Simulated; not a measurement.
# YCl3 monolayer in a perpendicular field

What dipole does a perpendicular field induce in the YCl3 monolayer, and does the gap follow? A positive field points along +c.

Main program and level: unnamed code; plane-wave DFT, PBE-D3(BJ), built-in PAW.

## Step 1: Set-up

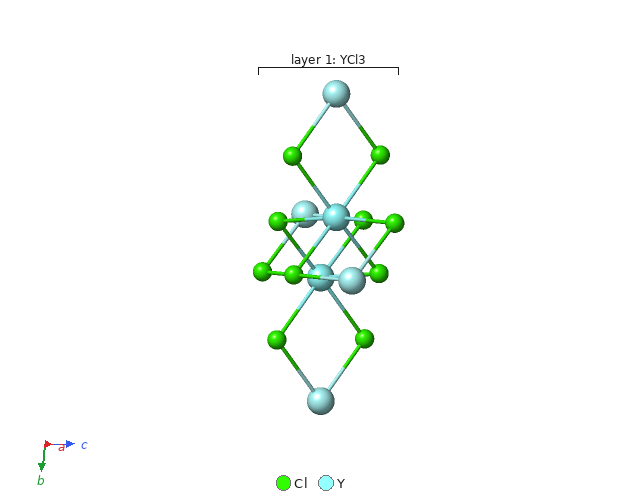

Start, viewed from the side, with the c axis across the page; chlorine green, yttrium light teal. Some periodic images of atoms are drawn too.

The cell holds 8 atoms: 6 Cl and 2 Y. Cell: a = 7.168 Å, b = 7.168 Å, c = 37.568 Å, α = 90.0°, β = 90.0°, γ = 120.0°. Vacuum lies along c.

## Step 2: Relaxing the slab

The starting cell is a guess, so the in-plane lattice and the atoms are relaxed first, with the slab cut off from its images along the normal.

File input.yaml:

```yaml
crystal:
  lattice:
    - [7.1675, 0.0, 0.0]
    - [-3.58375, 6.2072370816, 0.0]
    - [0.0, 0.0, 37.5683800007]
  atoms:
    - { symbol: Cl, position: [0.64, 0.0, 0.4565009191] }
    - { symbol: Cl, position: [0.0, 0.64, 0.4565009191] }
    - { symbol: Cl, position: [0.36, 0.36, 0.4565009191] }
    - { symbol: "Y", position: [0.3333333333, 0.6666666667, 0.5] }
    - { symbol: "Y", position: [0.6666666667, 0.3333333333, 0.5] }
    - { symbol: Cl, position: [0.36, 0.0, 0.5434990809] }
    - { symbol: Cl, position: [0.0, 0.36, 0.5434990809] }
    - { symbol: Cl, position: [0.64, 0.64, 0.5434990809] }
  periodic: [true, true, false]
kpoints:
  mp_grid: { grid: [6, 6, 1] }
hamiltonian:
  xc: pbe
  dispersion: d3bj
scf:
  occupations: { method: fermi_dirac, width: 0.05 }
  convergence: { dr2_threshold: 1.0e-09 }
relax:
  f_tol: 0.004
  max_steps: 90
  cell: {}
output:
  write_potential: true
  write_density: true
  volumetric_format: npy
```

The run is started by

```
$ dft run input.yaml --threads 2 --pin off --max-ram 3072MiB --backend cpu --events-out ev --progress --plain --runs-dir out
```

Numbers of over 12 decimals in the logs are rounded to 6 here.

The program printed:

```text
Warning: relax.cell: scf.convergence.dr2_threshold = 1e-9 eV is looser than the 4.5441659678e-10 eV advised for a relaxation that steers and ends on the stress (1e-10 eV for each atom of the cell: 8, times the square of relax.cell.stress_2d_tol = 0.05 N/m over 13.3 Å (the atoms' height at the walk's start and 5 Å past either face), 3.768e-2 GPa, over a crystal's default 0.05). What an SCF threshold leaves in a stress goes as its square root, and in the free energy as the threshold itself, and one threshold admits the most on a small cell: [figures from the program's tests cut] Set scf.convergence.dr2_threshold to 4.5441659678e-10 eV or tighter. [rest of the remark cut]
Engine: dft, x86_64-unknown-linux-gnu
Pseudopotentials: kind: paw
Pseudopotential: Cl, paw, valence charge 7, recommended cutoff 420 eV (normal), Cl.paw
Pseudopotential: Y, paw, valence charge 11, recommended cutoff 420 eV (normal), Y.paw
Functional definition: PBE
  parameter kappa = 0.804
  parameter beta = 0.066725
  exchange = pbe_x(kappa = kappa, mu = beta*pi^2/3)
  correlation = pbe_c(beta = beta)
Crystal: 8 atoms, lattice volume = 1671.431 Å³
Basis set: ecut = 420 eV, 32519 PW (Γ), exchange–correlation on 96×96×512 points (8 copies of the dense FFT grid, shifted against one another)
Bands: 40, of which v1, the nominal top of the filled ones, is band 32 counted from 1 (31 counted from 0)
Symmetry: 12 space group operations
Space group: P-31m (ITA 162), of the structure as read, at distance tolerance 1.2e-4 Å
k-points: 7 of 36
Non-local potential: Cl, projectors of the file, l = 0: 2, l = 1: 2, l = 2: 2
Non-local potential: Y, projectors of the file, l = 0: 3, l = 1: 2, l = 2: 2, l = 3: 1
PAW form: soft (Blöchl's): semilocal exchange-correlation on the pseudo side does not see the compensation charge
PAW one-centre angular grid: Cl, 110 points (default); XC on 64 Gauss nodes
PAW one-centre angular grid: Y, 590 points (default); XC on 64 Gauss nodes
Initial density: superposition of atomic densities (neutral atoms: chi_scale 0, normalization atom), corrected by the library's trained network
Initial wavefunctions: pseudopotential atomic-orbital guess
Functional: x = pbe(κ = 0.804, μ = 0.219515), c = pbe(β = 0.066725)
SCF iter   1: F=—  HF=-14192.784510 eV  |F-HF|=—  |Δ(HF+E_count)|=         —  Δρ=4.03e-4  dr2=7.53e-3  ethr=1.77e-3  ⟨swp⟩=8.9  Hψ=1433  notcnv=0
preconditioner: auto → Resta (q_TF=auto, 1.584 Å⁻¹)  ε∞=1.5  [insulator: Δε(μ)=4.356 eV  Ē_g=8.872 eV  σ=0.050 eV  W_gap=1.00  n_scr=108 (ndim 8)  ℏωp=6.3 eV  f_vac=0.814  D(μ)=0.00/eV (n_scr^D=0)  ε∞_Penn≈1.5  vacuum switching on, ρ_ref=5.7e-3 e/Å³]
SCF iter   2: F=—  HF=-14192.786315 eV  |F-HF|=—  |Δ(HF+E_count)|=   1.80e-3  Δρ=2.17e-4  dr2=1.36e-3  ethr=1.18e-5  ⟨swp⟩=3.3  Hψ=695  notcnv=0  defer=12
SCF iter   3: F=—  HF=-14192.786708 eV  |F-HF|=—  |Δ(HF+E_count)|=   3.93e-4  Δρ=1.01e-4  dr2=1.90e-4  ethr=2.13e-6  ⟨swp⟩=2.0  Hψ=392  notcnv=0  defer=12
SCF iter   4: F=—  HF=-14192.787633 eV  |F-HF|=—  |Δ(HF+E_count)|=   9.25e-4  Δρ=2.30e-5  dr2=1.12e-5  ethr=2.97e-7  ⟨swp⟩=3.6  Hψ=635  notcnv=0  defer=12
SCF iter   5: F=—  HF=-14192.787676 eV  |F-HF|=—  |Δ(HF+E_count)|=   4.31e-5  Δρ=6.50e-6  dr2=5.96e-7  ethr=1.75e-8  ⟨swp⟩=2.9  Hψ=521  notcnv=0  defer=12
SCF iter   6: F=—  HF=-14192.787706 eV  |F-HF|=—  |Δ(HF+E_count)|=   3.04e-5  Δρ=1.81e-6  dr2=6.32e-8  ethr=9.31e-10  ⟨swp⟩=2.1  Hψ=504  notcnv=0  defer=12
SCF iter   7: F=—  HF=-14192.787706 eV  |F-HF|=—  |Δ(HF+E_count)|=   8.55e-8  Δρ=3.15e-7  dr2=1.54e-9  ethr=9.87e-11  ⟨swp⟩=2.9  Hψ=531  notcnv=0  defer=12
SCF iter   8: F=-14192.787706 eV  HF=-14192.787706 eV  |F-HF|=1.17e-9  |Δ(HF+E_count)|=   2.25e-8  Δρ=5.13e-8  dr2=4.51e-11  ethr=1.56e-12  ⟨swp⟩=9.3  Hψ=1905  notcnv=0
SCF 1 converged in 8 iterations: F = -14192.787706 eV  dr2 = 4.51e-11
  greatest PAW one-centre occupation: 0.993 electrons in one spin orbital (limit 2), on the Y atom at site 4 (counted from 0), in its partial waves of l = 0
relax step   1: F+E_penalty+E_count = -14192.78770614 eV  Δ(F+E_penalty+E_count) = +0.000e0 eV  max|allowed force component| = 1.136e0 eV/Å  Δτ_max = 0.0000 Å  P = -3.485 N/m  Ω = 1671.431 Å³  fix = [c, alpha, beta]  reactions: c +0.000 N/m  (8 SCF iters, accepted)
Crystal: 8 atoms, lattice volume = 1644.749 Å³
Basis set: ecut = 420 eV, 32063 PW (Γ), exchange–correlation on 96×96×512 points (8 copies of the dense FFT grid, shifted against one another)
Initial density: handed on by an earlier stage of this run
Initial wavefunctions: those handed on with the density
iter 1 solved again at ethr=1.33e-3 eV; its pass at ethr=3.10e-3 eV (dr2=8.52e-1 eV) is discarded
SCF iter   1: F=—  HF=-14194.031021 eV  |F-HF|=—  |Δ(HF+E_count)|=         —  Δρ=4.04e-3  dr2=9.22e-1  ethr=1.33e-3  ⟨swp⟩=1.6  Hψ=1618  notcnv=0
preconditioner: auto → Resta (q_TF=auto, 1.588 Å⁻¹)  ε∞=1.5  [insulator: Δε(μ)=4.662 eV  Ē_g=9.277 eV  σ=0.050 eV  W_gap=1.00  n_scr=108 (ndim 8)  ℏωp=6.3 eV  f_vac=0.823  D(μ)=0.00/eV (n_scr^D=0)  ε∞_Penn≈1.5  vacuum switching on, ρ_ref=6.2e-3 e/Å³]
SCF iter   2: F=—  HF=-14193.791701 eV  |F-HF|=—  |Δ(HF+E_count)|=   2.39e-1  Δρ=1.82e-3  dr2=7.57e-2  ethr=1.33e-3  ⟨swp⟩=4.1  Hψ=796  notcnv=0  defer=6
SCF iter   3: F=—  HF=-14193.773202 eV  |F-HF|=—  |Δ(HF+E_count)|=   1.85e-2  Δρ=6.94e-4  dr2=5.35e-3  ethr=1.18e-4  ⟨swp⟩=2.0  Hψ=456  notcnv=0  defer=8
SCF iter   4: F=—  HF=-14193.772469 eV  |F-HF|=—  |Δ(HF+E_count)|=   7.33e-4  Δρ=1.52e-4  dr2=3.84e-4  ethr=8.36e-6  ⟨swp⟩=3.0  Hψ=659  notcnv=0  defer=8
SCF iter   5: F=—  HF=-14193.772475 eV  |F-HF|=—  |Δ(HF+E_count)|=   5.68e-6  Δρ=3.62e-5  dr2=1.32e-5  ethr=6.00e-7  ⟨swp⟩=2.7  Hψ=501  notcnv=0  defer=8
SCF iter   6: F=—  HF=-14193.772498 eV  |F-HF|=—  |Δ(HF+E_count)|=   2.33e-5  Δρ=9.16e-6  dr2=1.30e-6  ethr=2.06e-8  ⟨swp⟩=3.3  Hψ=597  notcnv=0  defer=8
SCF iter   7: F=—  HF=-14193.772533 eV  |F-HF|=—  |Δ(HF+E_count)|=   3.46e-5  Δρ=1.45e-6  dr2=2.73e-8  ethr=2.04e-9  ⟨swp⟩=2.4  Hψ=514  notcnv=0  defer=8
SCF iter   8: F=—  HF=-14193.772533 eV  |F-HF|=—  |Δ(HF+E_count)|=   2.33e-8  Δρ=3.99e-7  dr2=1.70e-9  ethr=4.26e-11  ⟨swp⟩=3.3  Hψ=596  notcnv=0  defer=8
SCF iter   9: F=-14193.772533 eV  HF=-14193.772533 eV  |F-HF|=7.82e-11  |Δ(HF+E_count)|=   2.11e-9  Δρ=6.97e-8  dr2=1.30e-10  ethr=1.56e-12  ⟨swp⟩=9.4  Hψ=1915  notcnv=0
SCF 2 converged in 9 iterations: F = -14193.772533 eV  dr2 = 1.30e-10
[...]
SCF iter   2: F=—  HF=-14193.833538 eV  |F-HF|=—  |Δ(HF+E_count)|=   4.45e-3  Δρ=2.36e-4  dr2=1.83e-3  ethr=2.41e-5  ⟨swp⟩=2.3  Hψ=464  notcnv=0
SCF iter   3: F=—  HF=-14193.833177 eV  |F-HF|=—  |Δ(HF+E_count)|=   3.61e-4  Δρ=9.67e-5  dr2=2.32e-4  ethr=2.86e-6  ⟨swp⟩=3.0  Hψ=566  notcnv=0
SCF iter   4: F=—  HF=-14193.833205 eV  |F-HF|=—  |Δ(HF+E_count)|=   2.82e-5  Δρ=3.36e-5  dr2=2.79e-5  ethr=3.63e-7  ⟨swp⟩=2.7  Hψ=500  notcnv=0
SCF iter   5: F=—  HF=-14193.833212 eV  |F-HF|=—  |Δ(HF+E_count)|=   7.06e-6  Δρ=7.80e-6  dr2=9.83e-7  ethr=4.35e-8  ⟨swp⟩=2.4  Hψ=477  notcnv=0
SCF iter   6: F=—  HF=-14193.833261 eV  |F-HF|=—  |Δ(HF+E_count)|=   4.94e-5  Δρ=1.42e-6  dr2=2.79e-8  ethr=1.54e-9  ⟨swp⟩=2.9  Hψ=626  notcnv=0
SCF iter   7: F=—  HF=-14193.833261 eV  |F-HF|=—  |Δ(HF+E_count)|=   2.68e-8  Δρ=3.18e-7  dr2=1.01e-9  ethr=4.37e-11  ⟨swp⟩=2.9  Hψ=555  notcnv=0
SCF iter   8: F=-14193.833261 eV  HF=-14193.833261 eV  |F-HF|=1.73e-10  |Δ(HF+E_count)|=   2.12e-9  Δρ=7.95e-8  dr2=9.98e-11  ethr=1.56e-12  ⟨swp⟩=9.6  Hψ=1939  notcnv=0
SCF 3 converged in 8 iterations: F = -14193.833261 eV  dr2 = 9.98e-11
relax step   3: F+E_penalty+E_count = -14193.83326139 eV  Δ(F+E_penalty+E_count) = -6.073e-2 eV  max|allowed force component| = 6.218e-2 eV/Å  Δτ_max = 0.0088 Å  P = -0.383 N/m  Ω = 1597.512 Å³  energy of the carried Pulay correction = +1.285e-4 eV  fix = [c, alpha, beta]  reactions: c -0.000 N/m  (8 SCF iters, accepted)
[...]
relax step   4: F+E_penalty+E_count = -14193.86068304 eV  Δ(F+E_penalty+E_count) = -2.742e-2 eV  max|allowed force component| = 3.943e-2 eV/Å  Δτ_max = 0.0353 Å  P = +0.029 N/m  Ω = 1544.680 Å³  energy of the carried Pulay correction = +2.240e-4 eV  fix = [c, alpha, beta]  reactions: c +0.000 N/m  (8 SCF iters, accepted)
[...]
relax step   5: F+E_penalty+E_count = -14193.86434838 eV  Δ(F+E_penalty+E_count) = -3.665e-3 eV  max|allowed force component| = 1.844e-2 eV/Å  Δτ_max = 0.0259 Å  P = +0.029 N/m  Ω = 1534.008 Å³  energy of the carried Pulay correction = +2.437e-4 eV  fix = [c, alpha, beta]  reactions: c +0.000 N/m  (7 SCF iters, accepted)
[...]
relax step   6: F+E_penalty+E_count = -14193.86540340 eV  Δ(F+E_penalty+E_count) = -1.055e-3 eV  max|allowed force component| = 9.023e-4 eV/Å  Δτ_max = 0.0212 Å  P = -0.013 N/m  Ω = 1531.471 Å³  energy of the carried Pulay correction = +2.484e-4 eV  fix = [c, alpha, beta]  reactions: c -0.000 N/m  (7 SCF iters, accepted)
Initial wavefunctions: pseudopotential atomic-orbital guess (no wavefunctions were taken with the density)
iter 1 solved again at ethr=5.03e-8 eV; its pass at ethr=3.10e-3 eV (dr2=3.22e-5 eV) is discarded
SCF iter   1: F=—  HF=-14193.865153 eV  |F-HF|=—  |Δ(HF+E_count)|=         —  Δρ=9.64e-6  dr2=1.48e-7  ethr=5.03e-8  ⟨swp⟩=7.4  Hψ=2987  notcnv=0
preconditioner: auto → Resta (q_TF=auto, 1.607 Å⁻¹)  ε∞=1.4  [insulator: Δε(μ)=5.016 eV  Ē_g=9.832 eV  σ=0.050 eV  W_gap=1.00  n_scr=108 (ndim 8)  ℏωp=6.6 eV  f_vac=0.820  D(μ)=0.00/eV (n_scr^D=0)  ε∞_Penn≈1.4  vacuum switching on, ρ_ref=7.0e-3 e/Å³]
SCF iter   2: F=—  HF=-14193.865168 eV  |F-HF|=—  |Δ(HF+E_count)|=   1.50e-5  Δρ=4.84e-6  dr2=4.01e-8  ethr=2.32e-10  ⟨swp⟩=3.0  Hψ=602  notcnv=0
SCF iter   3: F=—  HF=-14193.865168 eV  |F-HF|=—  |Δ(HF+E_count)|=   1.11e-7  Δρ=1.10e-6  dr2=2.80e-8  ethr=6.27e-11  ⟨swp⟩=2.1  Hψ=508  notcnv=0
SCF iter   4: F=-14193.865168 eV  HF=-14193.865168 eV  |F-HF|=8.99e-10  |Δ(HF+E_count)|=   3.90e-9  Δρ=1.96e-7  dr2=3.81e-10  ethr=1.56e-12  ⟨swp⟩=15.4  Hψ=2464  notcnv=0
SCF 7 converged in 4 iterations: F = -14193.865168 eV  dr2 = 3.81e-10
relax step   7: F+E_penalty+E_count = -14193.86516791 eV  Δ(F+E_penalty+E_count) = +2.355e-4 eV  max|allowed force component| = 9.316e-4 eV/Å  Δτ_max = 0.0000 Å  P = -0.013 N/m  Ω = 1531.471 Å³  fix = [c, alpha, beta]  reactions: c -0.000 N/m  stress off target by 1.31e-2 N/m on what of the cell is left free  SCF on the basis re-selected at this cell (its energy is not comparable with the rows above)  (4 SCF iters)
basis re-selected at this cell: Δ(F+E_penalty+E_count) = +2.355e-4 eV, ΔP = +0.000 N/m vs the last step (what re-selecting the basis moved, of the pressure what is left beyond the Pulay correction that the steps carried, after the strain that the cell walked since its last selection, with what the two solves' SCF thresholds leave and, on support functions, any second-order correction that the steps lacked; it is no m [...]
WARN: The output density's exchange-correlation potential varies sharply where the density is thin. Do not read a vacuum level from v_tot or v_xc, or from such a field of the output density. On a cell that repeats whose density bears no net charge and no dipole along the vacuum's axis use v_es (v_loc + v_h of the components); under efield.dipole_correction with no amplitude use v_es + v_field, which holds any externa [...]
SCF converged after 4 iterations
Free energy (F): -14193.865168 eV
Harris-Foulkes:  -14193.865168 eV  (|F-HF|=8.99e-10)
Internal energy: -14193.865168 eV  (E = F + TS)
E sigma→0 (E₀):  -14193.865168 eV
Fermi energy:    -5.820748 eV
--- Per-component energies (eV) ---
  E_band       = -1122.250084
  E_kinetic    = 1575.125180
  E_local      = -74999.041716  (includes V_loc(G=0)·N_el)
  E_nonlocal   = 269.430153
  E_hartree    = 36625.590174
  E_xc         = -990.912094
  E_vxc        = -1131.896319  (∫ρ·V_xc dr)
  E_paw        = -9606.057876  (= ΣΔE_a)
  E_vpaw       = -87.049099  (= ΣTr[D̂ρ^β])
  E_aug_tail   = 0.000547  (compensation charges beyond the density's cutoff)
  E_ewald      = 32933.047664
  E_disp       = -1.047201  (pairwise vdW)
  E_smearing   = -0.000000  (= −TS)
  E_closure    = 0.000000  (closes the sum)
  Σ components = -14193.865168   (vs F -14193.865168, Δ=0.00e0)
--- Forces (eV/Å), atoms counted from 1 ---
  atom   1  Cl     0.00093161     0.00000000     0.00053154
  atom   2  Cl    -0.00046581     0.00080680     0.00053154
  atom   3  Cl    -0.00046581    -0.00080680     0.00053154
  atom   4  Y     -0.00000000     0.00000000    -0.00000000
  atom   5  Y      0.00000000    -0.00000000     0.00000000
  atom   6  Cl    -0.00093161    -0.00000000    -0.00053154
  atom   7  Cl     0.00046581    -0.00080680    -0.00053154
  atom   8  Cl     0.00046581     0.00080680    -0.00053154
  max |Σ_I F_I| component: 1.19e-18 eV/Å
--- 2D stress c σ (N/m, compression-positive) ---
       -0.013083       0.000000      -0.000000
        0.000000      -0.013083       0.000000
       -0.000000       0.000000      -0.000000
  P = ½ c Tr σ = -0.0131 N/m
--- Band table (eV; the first three rows and the last of 7) ---
  k-point 0: bands = [... 28 lower, -8.4296, -8.4296, -8.4166, -8.4166, -2.8645, -2.7714, -2.7714, -2.6826, ... 4 higher]
  k-point 1: bands = [... 28 lower, -8.5635, -8.4588, -8.4333, -8.3986, -3.0082, -2.9586, -2.8097, -2.5879, ... 4 higher]
  k-point 2: bands = [... 28 lower, -8.5943, -8.4924, -8.3873, -8.3677, -3.2333, -3.1026, -2.8668, -2.6107, ... 4 higher]
  k-point 6: bands = [... 28 lower, -8.6521, -8.4980, -8.4197, -8.4197, -3.3078, -3.3078, -2.9764, -2.4047, ... 4 higher]
--- Relaxed structure (6 steps of the walk, 6 accepted, 1 SCFs on fresh bases) ---
  F+E_penalty+E_count = -14193.86516791 eV   max|allowed force component| = 9.316e-4 eV/Å   (the final SCF, on the basis selected at the relaxed cell)
  cell:  # Å, volume = 1531.4706 Å³
    - [6.860848, 0.0, 0]
    - [-3.430424, 5.941668, 0]
    - [0, 0, 37.5683800007]
  atoms:
    - { symbol: Cl, position: [0.635908, 2.620011508092397e-19, 0.460433] }
    - { symbol: Cl, position: [1.1102230246251565e-16, 0.635908, 0.460433] }
    - { symbol: Cl, position: [0.364092, 0.364092, 0.460433] }
    - { symbol: Y, position: [0.333333, 0.666667, 0.500000] }
    - { symbol: Y, position: [0.666667, 0.333333, 0.500000] }
    - { symbol: Cl, position: [0.364092, 2.620011508092397e-19, 0.539567] }
    - { symbol: Cl, position: [5.551115123125783e-17, 0.364092, 0.539567] }
    - { symbol: Cl, position: [0.635908, 0.635908, 0.539567] }
```

Run time: 4.4 min. Hardware: 2 threads of Intel Xeon at 2.50GHz (Skylake/Cascade Lake), shared host; peak memory 1.7 GiB; 8.5 min of CPU time.

Relaxation path:

| step | energy less that of the first step (eV) | largest force component (eV/Å) | volume (Å³) |
| --- | --- | --- | --- |
| 1 | 0.0000 | 1.1358 | 1671.43 |
| 2 | -0.9848 | 0.0765 | 1644.75 |
| 3 | -1.0456 | 0.0622 | 1597.51 |
| 4 | -1.0730 | 0.0394 | 1544.68 |
| 5 | -1.0766 | 0.0184 | 1534.01 |
| 6 | -1.0777 | 0.0009 | 1531.47 |
| 7* | -1.0775 | 0.0009 | 1531.47 |

Relaxation steps marked * repeat the geometry before them on a plane-wave basis chosen anew for their cell, so energy and pressure can jump there.

Forces are held to the 12 operations that the run works with; a distortion that breaks them can't arise in this run.

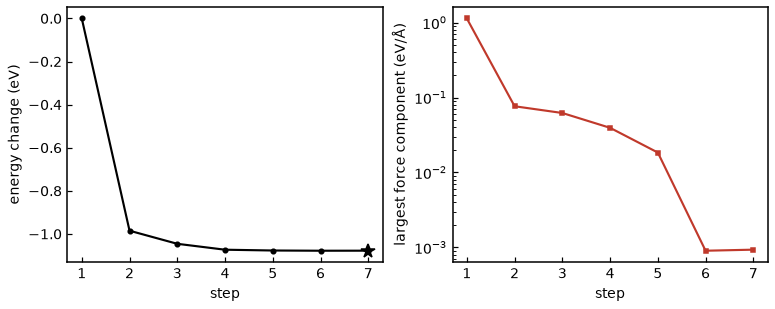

Energy and largest force along the relaxation. Stars mark steps on a basis chosen anew.

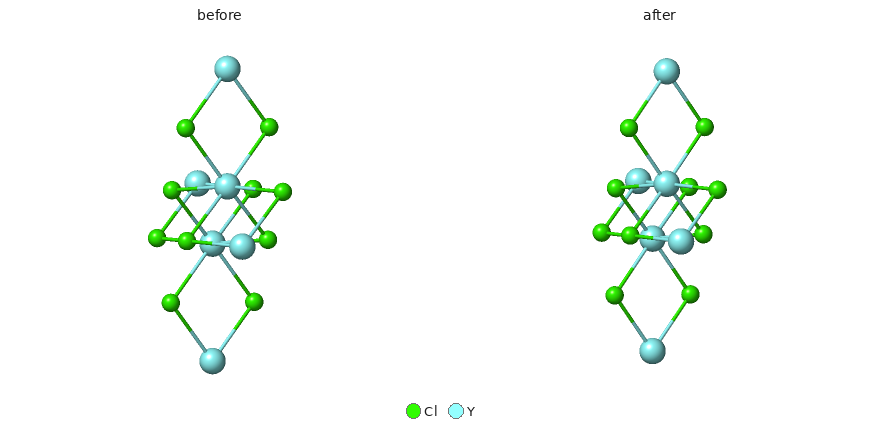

Before and after, at one scale.

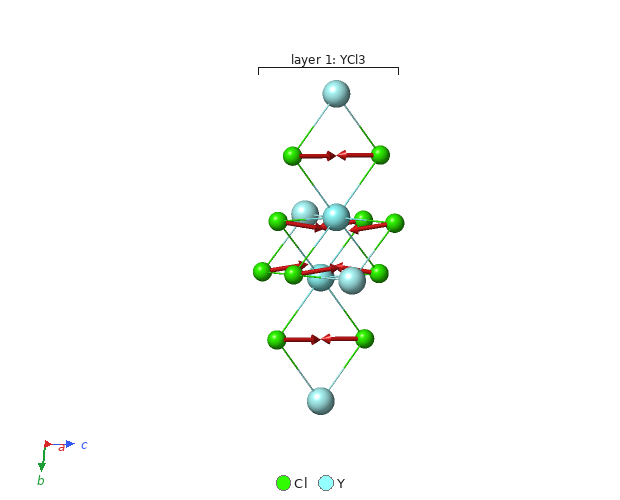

Displacements in the relaxation, exaggerated, measured against the changing cell; the longest in the cell stands for 0.15 Å. Some periodic images of atoms are drawn too.

| cell as run | before | after | change |
| --- | --- | --- | --- |
| a (Å) | 7.168 | 6.861 | -4.3 % |
| b (Å) | 7.168 | 6.861 | -4.3 % |

The atoms that moved most (Å, along periodic axes as changes of fractional coordinates times the final cell, across vacuum about the mean position):

| atom | dx | dy | dz | length |
| --- | --- | --- | --- | --- |
| Cl3 | 0.014 | 0.024 | 0.148 | 0.150 |
| Cl1 | -0.028 | 0.000 | 0.148 | 0.150 |
| Cl2 | 0.014 | -0.024 | 0.148 | 0.150 |
| Cl7 | -0.014 | 0.024 | -0.148 | 0.150 |
| Cl6 | 0.028 | 0.000 | -0.148 | 0.150 |
| Cl8 | -0.014 | -0.024 | -0.148 | 0.150 |

Numbers from this step:

```yaml
gap_on_the_k_mesh: 5.016 eV
```

The lattice constant a goes from 7.168 to 6.861 Å.

[end of part 1 of 2]

[Logs are printed without paths, hosts, clocks, repeated set-up lines and the standing remarks that a program may print on its own settings, such as how far it seeks lower states.]

[Hosts, paths, dates, database ids (printed as entryN), source tags and the programs' standing remarks are cut or masked in the printed files.]

[Maps of the electrostatic potential energy from the program leave out the sawtooth potential of an applied field or a dipole correction, so their vacuum need not be flat; planar profiles and work functions include it.]
